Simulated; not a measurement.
**Geometry relaxation of Ga₃₂BeN₃₂ (charge +2) (part 1 of 2)**

The run: geometry relaxation of Ga₃₂BeN₃₂ (defect cell, 65 atoms in the cell, total charge +2). Method and program: DFT, PBEsol, PAW, plane waves.

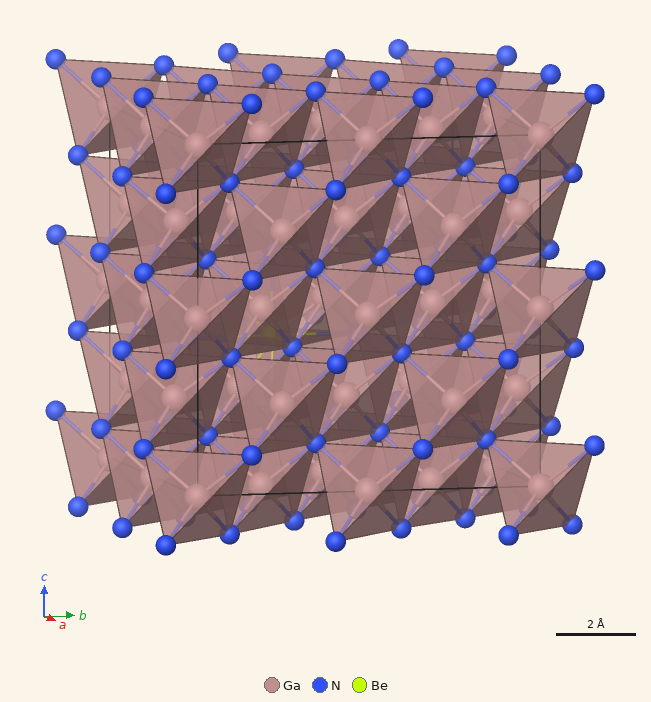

Fig. 1: The structure as given in the input (polyhedral view of the cell of the calculation, seen slightly off an axis; polyhedra are completed across the faces of the cell).

## Input
```yaml
crystal:
  lattice:
    - [8.996242, 0.000000, 0.000000]
    - [0.000000, 8.996242, 0.000000]
    - [0.000000, 0.000000, 8.996242]
  atoms:
    - { symbol: Ga, position: [0.998863, 0.001814, 0.997513] }
    - { symbol: Ga, position: [0.998692, 0.000119, 0.503474] }
    - { symbol: Ga, position: [0.999550, 0.497632, 0.000853] }
    - { symbol: Ga, position: [0.999889, 0.497985, 0.501026] }
    - { symbol: Ga, position: [0.500230, 0.000007, 0.997874] }
    - { symbol: Ga, position: [0.499240, 0.997650, 0.503042] }
    - { symbol: Ga, position: [0.493631, 0.500393, 0.999916] }
    - { symbol: Ga, position: [0.505205, 0.499778, 0.500308] }
    - { symbol: Ga, position: [0.253674, 0.249341, 0.999390] }
    - { symbol: Ga, position: [0.248907, 0.250454, 0.498884] }
    - { symbol: Ga, position: [0.249366, 0.750173, 0.998482] }
    - { symbol: Ga, position: [0.248201, 0.751526, 0.501288] }
    - { symbol: Ga, position: [0.750809, 0.251520, 0.996722] }
    - { symbol: Ga, position: [0.750518, 0.252832, 0.501212] }
    - { symbol: Ga, position: [0.749323, 0.747206, 0.995930] }
    - { symbol: Ga, position: [0.751586, 0.751823, 0.502145] }
    - { symbol: Ga, position: [0.251037, 0.000323, 0.248686] }
    - { symbol: Ga, position: [0.249001, 0.999577, 0.750046] }
    - { symbol: Ga, position: [0.252143, 0.497964, 0.251502] }
    - { symbol: Ga, position: [0.250885, 0.501279, 0.749043] }
    - { symbol: Ga, position: [0.750481, 0.997156, 0.252461] }
    - { symbol: Ga, position: [0.752194, 0.002659, 0.754433] }
    - { symbol: Ga, position: [0.746819, 0.499714, 0.243870] }
    - { symbol: Ga, position: [0.752292, 0.499105, 0.747842] }
    - { symbol: Ga, position: [0.002308, 0.248657, 0.253703] }
    - { symbol: Ga, position: [0.998057, 0.251665, 0.745273] }
    - { symbol: Ga, position: [0.995255, 0.751460, 0.248638] }
    - { symbol: Ga, position: [0.997663, 0.749424, 0.746404] }
    - { symbol: Ga, position: [0.500854, 0.253007, 0.249773] }
    - { symbol: Ga, position: [0.497291, 0.251130, 0.747413] }
    - { symbol: Ga, position: [0.501547, 0.751386, 0.253285] }
    - { symbol: Ga, position: [0.498347, 0.752181, 0.747951] }
    - { symbol: N, position: [0.126729, 0.125783, 0.125659] }
    - { symbol: N, position: [0.128250, 0.127394, 0.624068] }
    - { symbol: N, position: [0.122021, 0.626108, 0.128676] }
    - { symbol: N, position: [0.127159, 0.629169, 0.623901] }
    - { symbol: N, position: [0.620908, 0.127289, 0.126345] }
    - { symbol: N, position: [0.627579, 0.121180, 0.628774] }
    - { symbol: N, position: [0.626913, 0.626980, 0.123022] }
    - { symbol: N, position: [0.626085, 0.628296, 0.624137] }
    - { symbol: N, position: [0.375935, 0.377635, 0.122218] }
    - { symbol: N, position: [0.373259, 0.377736, 0.627298] }
    - { symbol: N, position: [0.378805, 0.878545, 0.126056] }
    - { symbol: N, position: [0.374055, 0.876878, 0.626886] }
    - { symbol: N, position: [0.874804, 0.377448, 0.126381] }
    - { symbol: N, position: [0.874865, 0.374768, 0.624292] }
    - { symbol: N, position: [0.875973, 0.874099, 0.122999] }
    - { symbol: N, position: [0.872408, 0.876919, 0.623086] }
    - { symbol: N, position: [0.378070, 0.129661, 0.375909] }
    - { symbol: N, position: [0.372710, 0.125450, 0.868875] }
    - { symbol: N, position: [0.374502, 0.625578, 0.377993] }
    - { symbol: N, position: [0.374159, 0.623488, 0.877270] }
    - { symbol: N, position: [0.876988, 0.129391, 0.376731] }
    - { symbol: N, position: [0.876443, 0.125054, 0.874157] }
    - { symbol: N, position: [0.873355, 0.628364, 0.374923] }
    - { symbol: N, position: [0.875393, 0.625883, 0.876953] }
    - { symbol: N, position: [0.122667, 0.375787, 0.378565] }
    - { symbol: N, position: [0.123082, 0.371745, 0.873272] }
    - { symbol: N, position: [0.125176, 0.875210, 0.378008] }
    - { symbol: N, position: [0.127711, 0.874815, 0.877158] }
    - { symbol: N, position: [0.621828, 0.373610, 0.371886] }
    - { symbol: N, position: [0.625857, 0.377665, 0.878814] }
    - { symbol: N, position: [0.627482, 0.876480, 0.376256] }
    - { symbol: N, position: [0.624228, 0.877087, 0.871544] }
    - { symbol: Be, position: [0.375664, 0.379726, 0.376503] }
  symmetry: { detect: false }
kpoints:
  mp_grid: { grid: [1, 1, 1], shift: [0.25, 0.25, 0.25] }
hamiltonian:
  xc: pbesol
total_charge: 2
scf:
  occupations: { method: fermi_dirac, width: 0.01 }
relax:
  f_tol: 0.03
  max_steps: 80
  escape_saddle: false
  adjacent_minimum: "off"
output:
  forces: true
  eigenvalues: true
  populations: true
  charged_corrections: { epsilon: 9.7 }
```

Hardware: 8 threads of Arm Neoverse-V1, 18 GiB of memory available, shared host.

Launched with:
```bash
dft run in.yaml --threads 8 --pin off --max-ram 17100MiB --runs-dir r --events-out ev --progress --plain
```

## What the program printed
```
Pseudopotentials: kind: paw
Functional definition: PBEsol
  exchange = pbesol_x
  correlation = pbesol_c
Crystal: 65 atoms, lattice volume = 728.087 Å³
Basis set: ecut = 420 eV, 14147 PW (Γ), exchange–correlation on 128×128×128 points (8 copies of the dense FFT grid, shifted against one another)
Bands: 353, of which v1, the nominal top of the filled ones, is band 288 counted from 1 (287 counted from 0)
Symmetry: 1 space group operations
k-points: 1
Non-local potential: Ga, projectors of the file, l = 0: 2, l = 1: 2, l = 2: 3, l = 3: 1
Non-local potential: N, projectors of the file, l = 0: 2, l = 1: 2, l = 2: 1
Non-local potential: Be, projectors of the file, l = 0: 2, l = 1: 2, l = 2: 1
PAW form: soft (Blöchl's): semilocal exchange-correlation on the pseudo side does not see the compensation charge
PAW frozen core: Ga, regenerated for the run's functional, and the local potential with it (the file was generated under x = pbe(κ = 0.804, μ = 0.2195149727645171), c = pbe(β = 0.06672455060314922))
PAW frozen core: N, regenerated for the run's functional, and the local potential with it (the file was generated under x = pbe(κ = 0.804, μ = 0.2195149727645171), c = pbe(β = 0.06672455060314922))
PAW frozen core: Be, regenerated for the run's functional, and the local potential with it (the file was generated under x = pbe(κ = 0.804, μ = 0.2195149727645171), c = pbe(β = 0.06672455060314922))
PAW one-centre angular grid: Ga, 590 points (default); XC on 64 Gauss nodes
PAW one-centre angular grid: N, 110 points (default); XC on 64 Gauss nodes
PAW one-centre angular grid: Be, 110 points (default); XC on 64 Gauss nodes
Initial density: superposition of atomic densities (neutral atoms scaled as one to the charged cell's electrons: chi_scale 0, normalization atom), corrected by the library's trained network
Initial wavefunctions: pseudopotential atomic-orbital guess
Functional: x = pbesol(κ = 0.804, μ = 0.12345679012345678), c = pbesol(β = 0.046)
SCF iter   1: F=—  HF=-132036.730633 eV  |F-HF|=—  |Δ(HF+E_count)|=         —  Δρ=1.71e-2  dr2=2.57e0  ethr=1.77e-3  ⟨swp⟩=7.0  Hψ=1427  notcnv=0
preconditioner: auto → Resta (q_TF=auto, 2.624 Å⁻¹)  ε∞=4.9  [insulator: Δε(μ)=2.621 eV  Ē_g=16.652 eV  σ=0.010 eV  W_gap=1.00  n_scr=250 (ndim 8)  ℏωp=33.0 eV  f_vac=0.001  D(μ)=0.00/eV (n_scr^D=0)  ε∞_Penn≈4.9]
SCF iter   2: F=—  HF=-132036.105623 eV  |F-HF|=—  |Δ(HF+E_count)|=   6.25e-1  Δρ=6.42e-3  dr2=4.99e-1  ethr=4.46e-4  ⟨swp⟩=3.0  Hψ=647  notcnv=0  defer=60
SCF iter   3: F=—  HF=-132035.960643 eV  |F-HF|=—  |Δ(HF+E_count)|=   1.45e-1  Δρ=2.19e-3  dr2=6.59e-2  ethr=8.65e-5  ⟨swp⟩=3.0  Hψ=586  notcnv=0  defer=60
SCF iter   4: F=—  HF=-132035.942649 eV  |F-HF|=—  |Δ(HF+E_count)|=   1.80e-2  Δρ=1.13e-3  dr2=1.21e-2  ethr=1.14e-5  ⟨swp⟩=3.0  Hψ=572  notcnv=0  defer=60
SCF iter   5: F=—  HF=-132035.943974 eV  |F-HF|=—  |Δ(HF+E_count)|=   1.32e-3  Δρ=3.03e-4  dr2=8.97e-4  ethr=2.11e-6  ⟨swp⟩=3.0  Hψ=646  notcnv=0  defer=60
SCF iter   6: F=—  HF=-132035.943628 eV  |F-HF|=—  |Δ(HF+E_count)|=   3.46e-4  Δρ=9.80e-5  dr2=9.14e-5  ethr=1.56e-7  ⟨swp⟩=2.0  Hψ=629  notcnv=0  defer=60
SCF iter   7: F=-132035.943626 eV  HF=-132035.943633 eV  |F-HF|=7.57e-6  |Δ(HF+E_count)|=   5.19e-6  Δρ=3.43e-5  dr2=8.03e-6  ethr=3.91e-9  ⟨swp⟩=12.0  Hψ=1784  notcnv=0
SCF 1 converged in 7 iterations: F = -132035.943626 eV  dr2 = 8.03e-6
  greatest PAW one-centre occupation: 0.996 electrons in one spin orbital (limit 2), on the Ga atom at site 7 (counted from 0), in its partial waves of l = 2
relax step   1: F+E_penalty+E_count = -132035.94362552 eV  Δ(F+E_penalty+E_count) = +0.000e0 eV  max|allowed force component| = 4.266e0 eV/Å  Δτ_max = 0.0000 Å  (7 SCF iters, dr2 threshold 2.25e-5 eV, accepted)
Initial density: handed on by an earlier stage of this run
Initial wavefunctions: those handed on with the density
iter 1 solved again at ethr=9.61e-5 eV; its pass at ethr=3.10e-3 eV (dr2=5.54e-1 eV) is discarded
SCF iter   1: F=—  HF=-132038.969270 eV  |F-HF|=—  |Δ(HF+E_count)|=         —  Δρ=1.20e-2  dr2=5.20e-1  ethr=9.61e-5  ⟨swp⟩=2.0  Hψ=1235  notcnv=0  defer=57
preconditioner: auto → Resta (q_TF=auto, 2.624 Å⁻¹)  ε∞=5.1  [insulator: Δε(μ)=2.883 eV  Ē_g=16.398 eV  σ=0.010 eV  W_gap=1.00  n_scr=250 (ndim 8)  ℏωp=33.0 eV  f_vac=0.000  D(μ)=0.00/eV (n_scr^D=0)  ε∞_Penn≈5.1]
SCF iter   2: F=—  HF=-132038.846616 eV  |F-HF|=—  |Δ(HF+E_count)|=   1.23e-1  Δρ=5.84e-3  dr2=1.31e-1  ethr=9.02e-5  ⟨swp⟩=3.0  Hψ=565  notcnv=0  defer=57
SCF iter   3: F=—  HF=-132038.816271 eV  |F-HF|=—  |Δ(HF+E_count)|=   3.03e-2  Δρ=8.81e-4  dr2=4.60e-3  ethr=2.27e-5  ⟨swp⟩=3.0  Hψ=599  notcnv=0  defer=57
SCF iter   4: F=—  HF=-132038.815075 eV  |F-HF|=—  |Δ(HF+E_count)|=   1.20e-3  Δρ=3.99e-4  dr2=1.30e-3  ethr=7.98e-7  ⟨swp⟩=2.0  Hψ=649  notcnv=0  defer=57
SCF iter   5: F=—  HF=-132038.814890 eV  |F-HF|=—  |Δ(HF+E_count)|=   1.86e-4  Δρ=9.92e-5  dr2=1.22e-4  ethr=2.25e-7  ⟨swp⟩=2.0  Hψ=584  notcnv=0  defer=57
SCF iter   6: F=-132038.814862 eV  HF=-132038.814867 eV  |F-HF|=4.89e-6  |Δ(HF+E_count)|=   2.23e-5  Δρ=2.63e-5  dr2=9.10e-6  ethr=1.74e-8  ⟨swp⟩=10.0  Hψ=1437  notcnv=0
SCF 2 converged in 6 iterations: F = -132038.814862 eV  dr2 = 9.10e-6
relax step   2: F+E_penalty+E_count = -132038.81486236 eV  Δ(F+E_penalty+E_count) = -2.871e0 eV  max|allowed force component| = 2.035e0 eV/Å  Δτ_max = 0.1285 Å  (6 SCF iters, dr2 threshold 1.00e-4 eV, accepted)
SCF iter   1: F=—  HF=-132039.784701 eV  |F-HF|=—  |Δ(HF+E_count)|=         —  Δρ=1.09e-2  dr2=3.23e-1  ethr=7.38e-4  ⟨swp⟩=4.0  Hψ=831  notcnv=0  defer=55
preconditioner: auto → Resta (q_TF=auto, 2.624 Å⁻¹)  ε∞=5.1  [insulator: Δε(μ)=2.942 eV  Ē_g=16.407 eV  σ=0.010 eV  W_gap=1.00  n_scr=250 (ndim 8)  ℏωp=33.0 eV  f_vac=0.000  D(μ)=0.00/eV (n_scr^D=0)  ε∞_Penn≈5.1]
SCF iter   2: F=—  HF=-132039.702781 eV  |F-HF|=—  |Δ(HF+E_count)|=   8.19e-2  Δρ=5.30e-3  dr2=7.87e-2  ethr=5.61e-5  ⟨swp⟩=2.0  Hψ=666  notcnv=0  defer=61
relax step   3: F+E_penalty+E_count = -132039.68758722 eV  Δ(F+E_penalty+E_count) = -8.727e-1 eV  max|allowed force component| = 2.166e-1 eV/Å  Δτ_max = 0.1193 Å  (6 SCF iters, dr2 threshold 1.00e-4 eV, accepted)
preconditioner: auto → Resta (q_TF=auto, 2.624 Å⁻¹)  ε∞=5.1  [insulator: Δε(μ)=2.928 eV  Ē_g=16.391 eV  σ=0.010 eV  W_gap=1.00  n_scr=250 (ndim 8)  ℏωp=33.0 eV  f_vac=0.000  D(μ)=0.00/eV (n_scr^D=0)  ε∞_Penn≈5.1]
relax step   4: F+E_penalty+E_count = -132039.70541274 eV  Δ(F+E_penalty+E_count) = -1.783e-2 eV  max|allowed force component| = 6.737e-2 eV/Å  Δτ_max = 0.0107 Å  (6 SCF iters, dr2 threshold 2.93e-6 eV, accepted)
preconditioner: auto → Resta (q_TF=auto, 2.624 Å⁻¹)  ε∞=5.1  [insulator: Δε(μ)=2.925 eV  Ē_g=16.390 eV  σ=0.010 eV  W_gap=1.00  n_scr=250 (ndim 8)  ℏωp=33.0 eV  f_vac=0.000  D(μ)=0.00/eV (n_scr^D=0)  ε∞_Penn≈5.1]
relax step   5: F+E_penalty+E_count = -132039.70783076 eV  Δ(F+E_penalty+E_count) = -2.418e-3 eV  max|allowed force component| = 9.696e-2 eV/Å  Δτ_max = 0.0108 Å  (6 SCF iters, accepted)
preconditioner: auto → Resta (q_TF=auto, 2.624 Å⁻¹)  ε∞=5.1  [insulator: Δε(μ)=2.913 eV  Ē_g=16.394 eV  σ=0.010 eV  W_gap=1.00  n_scr=250 (ndim 8)  ℏωp=33.0 eV  f_vac=0.000  D(μ)=0.00/eV (n_scr^D=0)  ε∞_Penn≈5.1]
relax step   6: F+E_penalty+E_count = -132039.75445813 eV  Δ(F+E_penalty+E_count) = -4.663e-2 eV  max|allowed force component| = 3.605e-1 eV/Å  Δτ_max = 0.1975 Å  (7 SCF iters, dr2 threshold 9.10e-7 eV, accepted)
preconditioner: auto → Resta (q_TF=auto, 2.624 Å⁻¹)  ε∞=5.1  [insulator: Δε(μ)=2.895 eV  Ē_g=16.392 eV  σ=0.010 eV  W_gap=1.00  n_scr=250 (ndim 8)  ℏωp=33.0 eV  f_vac=0.000  D(μ)=0.00/eV (n_scr^D=0)  ε∞_Penn≈5.1]
relax step   7: F+E_penalty+E_count = -132039.79439156 eV  Δ(F+E_penalty+E_count) = -3.993e-2 eV  max|allowed force component| = 5.956e-1 eV/Å  Δτ_max = 0.1947 Å  (6 SCF iters, dr2 threshold 1.00e-4 eV, accepted)
preconditioner: auto → Resta (q_TF=auto, 2.624 Å⁻¹)  ε∞=5.1  [insulator: Δε(μ)=2.903 eV  Ē_g=16.394 eV  σ=0.010 eV  W_gap=1.00  n_scr=250 (ndim 8)  ℏωp=33.0 eV  f_vac=0.000  D(μ)=0.00/eV (n_scr^D=0)  ε∞_Penn≈5.1]
relax step   8: F+E_penalty+E_count = -132039.86153590 eV  Δ(F+E_penalty+E_count) = -6.714e-2 eV  max|allowed force component| = 3.550e-1 eV/Å  Δτ_max = 0.0257 Å  (6 SCF iters, dr2 threshold 1.00e-4 eV, accepted)
preconditioner: auto → Resta (q_TF=auto, 2.624 Å⁻¹)  ε∞=5.1  [insulator: Δε(μ)=2.901 eV  Ē_g=16.394 eV  σ=0.010 eV  W_gap=1.00  n_scr=250 (ndim 8)  ℏωp=33.0 eV  f_vac=0.000  D(μ)=0.00/eV (n_scr^D=0)  ε∞_Penn≈5.1]
relax step   9: F+E_penalty+E_count = -132039.94274350 eV  Δ(F+E_penalty+E_count) = -8.121e-2 eV  max|allowed force component| = 4.577e-1 eV/Å  Δτ_max = 0.2000 Å  (6 SCF iters, dr2 threshold 4.48e-5 eV, accepted)
preconditioner: auto → Resta (q_TF=auto, 2.624 Å⁻¹)  ε∞=5.1  [insulator: Δε(μ)=2.885 eV  Ē_g=16.393 eV  σ=0.010 eV  W_gap=1.00  n_scr=250 (ndim 8)  ℏωp=33.0 eV  f_vac=0.000  D(μ)=0.00/eV (n_scr^D=0)  ε∞_Penn≈5.1]
relax step  10: F+E_penalty+E_count = -132040.08591598 eV  Δ(F+E_penalty+E_count) = -1.432e-1 eV  max|allowed force component| = 9.584e-1 eV/Å  Δτ_max = 0.2000 Å  (6 SCF iters, dr2 threshold 7.44e-5 eV, accepted)
preconditioner: auto → Resta (q_TF=auto, 2.624 Å⁻¹)  ε∞=5.1  [insulator: Δε(μ)=2.893 eV  Ē_g=16.400 eV  σ=0.010 eV  W_gap=1.00  n_scr=250 (ndim 8)  ℏωp=33.0 eV  f_vac=0.000  D(μ)=0.00/eV (n_scr^D=0)  ε∞_Penn≈5.1]
relax step  11: F+E_penalty+E_count = -132040.43529182 eV  Δ(F+E_penalty+E_count) = -3.494e-1 eV  max|allowed force component| = 1.483e0 eV/Å  Δτ_max = 0.1970 Å  (6 SCF iters, dr2 threshold 1.00e-4 eV, accepted)
preconditioner: auto → Resta (q_TF=auto, 2.624 Å⁻¹)  ε∞=5.1  [insulator: Δε(μ)=2.921 eV  Ē_g=16.411 eV  σ=0.010 eV  W_gap=1.00  n_scr=250 (ndim 8)  ℏωp=33.0 eV  f_vac=0.001  D(μ)=0.00/eV (n_scr^D=0)  ε∞_Penn≈5.1]
relax step  12: F+E_penalty+E_count = -132040.91526904 eV  Δ(F+E_penalty+E_count) = -4.800e-1 eV  max|allowed force component| = 1.491e0 eV/Å  Δτ_max = 0.1949 Å  (6 SCF iters, dr2 threshold 1.00e-4 eV, accepted)
preconditioner: auto → Resta (q_TF=auto, 2.624 Å⁻¹)  ε∞=5.0  [insulator: Δε(μ)=2.956 eV  Ē_g=16.420 eV  σ=0.010 eV  W_gap=1.00  n_scr=250 (ndim 8)  ℏωp=33.0 eV  f_vac=0.001  D(μ)=0.00/eV (n_scr^D=0)  ε∞_Penn≈5.0]
relax step  13: F+E_penalty+E_count = -132041.36835083 eV  Δ(F+E_penalty+E_count) = -4.531e-1 eV  max|allowed force component| = 1.040e0 eV/Å  Δτ_max = 0.1961 Å  (6 SCF iters, dr2 threshold 1.00e-4 eV, accepted)
preconditioner: auto → Resta (q_TF=auto, 2.624 Å⁻¹)  ε∞=5.0  [insulator: Δε(μ)=2.976 eV  Ē_g=16.432 eV  σ=0.010 eV  W_gap=1.00  n_scr=250 (ndim 8)  ℏωp=33.0 eV  f_vac=0.001  D(μ)=0.00/eV (n_scr^D=0)  ε∞_Penn≈5.0]
relax step  14: F+E_penalty+E_count = -132041.82652220 eV  Δ(F+E_penalty+E_count) = -4.582e-1 eV  max|allowed force component| = 8.544e-1 eV/Å  Δτ_max = 0.1919 Å  (6 SCF iters, dr2 threshold 1.00e-4 eV, accepted)
preconditioner: auto → Resta (q_TF=auto, 2.624 Å⁻¹)  ε∞=5.0  [insulator: Δε(μ)=2.984 eV  Ē_g=16.442 eV  σ=0.010 eV  W_gap=1.00  n_scr=250 (ndim 8)  ℏωp=33.0 eV  f_vac=0.001  D(μ)=0.00/eV (n_scr^D=0)  ε∞_Penn≈5.0]
relax step  15: F+E_penalty+E_count = -132042.13073961 eV  Δ(F+E_penalty+E_count) = -3.042e-1 eV  max|allowed force component| = 5.868e-1 eV/Å  Δτ_max = 0.2000 Å  (6 SCF iters, dr2 threshold 1.00e-4 eV, accepted)
preconditioner: auto → Resta (q_TF=auto, 2.624 Å⁻¹)  ε∞=5.0  [insulator: Δε(μ)=2.989 eV  Ē_g=16.454 eV  σ=0.010 eV  W_gap=1.00  n_scr=250 (ndim 8)  ℏωp=33.0 eV  f_vac=0.001  D(μ)=0.00/eV (n_scr^D=0)  ε∞_Penn≈5.0]
relax step  16: F+E_penalty+E_count = -132042.36755430 eV  Δ(F+E_penalty+E_count) = -2.368e-1 eV  max|allowed force component| = 3.045e-1 eV/Å  Δτ_max = 0.1985 Å  (5 SCF iters, dr2 threshold 1.00e-4 eV, accepted)
preconditioner: auto → Resta (q_TF=auto, 2.624 Å⁻¹)  ε∞=5.0  [insulator: Δε(μ)=2.996 eV  Ē_g=16.463 eV  σ=0.010 eV  W_gap=1.00  n_scr=250 (ndim 8)  ℏωp=33.0 eV  f_vac=0.001  D(μ)=0.00/eV (n_scr^D=0)  ε∞_Penn≈5.0]
SCF iter   3: F=—  HF=-132042.492044 eV  |F-HF|=—  |Δ(HF+E_count)|=   1.57e-2  Δρ=6.46e-4  dr2=2.97e-3  ethr=1.02e-5  ⟨swp⟩=3.0  Hψ=587  notcnv=0  defer=61
SCF iter   4: F=—  HF=-132042.492704 eV  |F-HF|=—  |Δ(HF+E_count)|=   6.59e-4  Δρ=2.53e-4  dr2=4.17e-4  ethr=5.15e-7  ⟨swp⟩=2.0  Hψ=583  notcnv=0  defer=61
SCF iter   5: F=—  HF=-132042.492610 eV  |F-HF|=—  |Δ(HF+E_count)|=   9.35e-5  Δρ=8.39e-5  dr2=5.85e-5  ethr=7.23e-8  ⟨swp⟩=2.0  Hψ=580  notcnv=0  defer=61
SCF iter   6: F=-132042.492593 eV  HF=-132042.492594 eV  |F-HF|=9.69e-7  |Δ(HF+E_count)|=   1.66e-5  Δρ=2.40e-5  dr2=4.42e-6  ethr=4.33e-9  ⟨swp⟩=15.0  Hψ=1823  notcnv=0
SCF 17 converged in 6 iterations: F = -132042.492593 eV  dr2 = 4.42e-6
  greatest PAW one-centre occupation: 0.995 electrons in one spin orbital (limit 2), on the Ga atom at site 19 (counted from 0), in its partial waves of l = 2
relax step  17: F+E_penalty+E_count = -132042.49259259 eV  Δ(F+E_penalty+E_count) = -1.250e-1 eV  max|allowed force component| = 1.681e-1 eV/Å  Δτ_max = 0.1906 Å  (6 SCF iters, dr2 threshold 2.49e-5 eV, accepted)
SCF iter   1: F=—  HF=-132042.500247 eV  |F-HF|=—  |Δ(HF+E_count)|=         —  Δρ=8.40e-4  dr2=5.32e-3  ethr=5.13e-6  ⟨swp⟩=3.0  Hψ=710  notcnv=0  defer=61
preconditioner: auto → Resta (q_TF=auto, 2.624 Å⁻¹)  ε∞=5.0  [insulator: Δε(μ)=2.996 eV  Ē_g=16.460 eV  σ=0.010 eV  W_gap=1.00  n_scr=250 (ndim 8)  ℏωp=33.0 eV  f_vac=0.001  D(μ)=0.00/eV (n_scr^D=0)  ε∞_Penn≈5.0]
SCF iter   2: F=—  HF=-132042.500294 eV  |F-HF|=—  |Δ(HF+E_count)|=   4.67e-5  Δρ=4.27e-4  dr2=1.15e-3  ethr=9.23e-7  ⟨swp⟩=2.0  Hψ=433  notcnv=0  defer=61
SCF iter   3: F=—  HF=-132042.499975 eV  |F-HF|=—  |Δ(HF+E_count)|=   3.19e-4  Δρ=1.12e-4  dr2=1.11e-4  ethr=2.00e-7  ⟨swp⟩=2.0  Hψ=580  notcnv=0  defer=61
SCF iter   4: F=-132042.499951 eV  HF=-132042.499953 eV  |F-HF|=2.16e-6  |Δ(HF+E_count)|=   2.24e-5  Δρ=2.74e-5  dr2=6.24e-6  ethr=1.32e-9  ⟨swp⟩=12.0  Hψ=1689  notcnv=0
SCF 18 converged in 4 iterations: F = -132042.499951 eV  dr2 = 6.24e-6
  greatest PAW one-centre occupation: 0.995 electrons in one spin orbital (limit 2), on the Ga atom at site 21 (counted from 0), in its partial waves of l = 2
relax step  18: F+E_penalty+E_count = -132042.49995054 eV  Δ(F+E_penalty+E_count) = -7.358e-3 eV  max|allowed force component| = 3.357e-2 eV/Å  Δτ_max = 0.0144 Å  (4 SCF iters, dr2 threshold 7.61e-6 eV, accepted)
```
